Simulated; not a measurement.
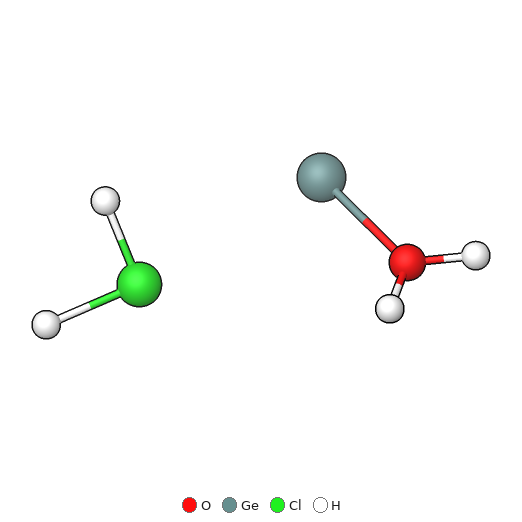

The species has charge +1 and is a spin singlet. The geometry was computed by an optimisation with PBE0-D4/def2-TZVP. No frequency run is at hand to confirm it as a minimum. Method: RKS PBE0-D4/def2-TZVPP.

Give the dispersion correction at this level.

Answer. −8.2 kJ/mol.

Give the HOMO–LUMO gap at this level.

Answer. 1.84 eV.

Give the HOMO energy (Kohn–Sham orbital) at this level.

Answer. −8.85 eV.

The PBE0-D4/def2-TZVPP run behind this (7 atoms in its input) took 3.8 s (wall time) on 2 threads of Arm Neoverse V1. The host was shared with other jobs. The program was a development build.
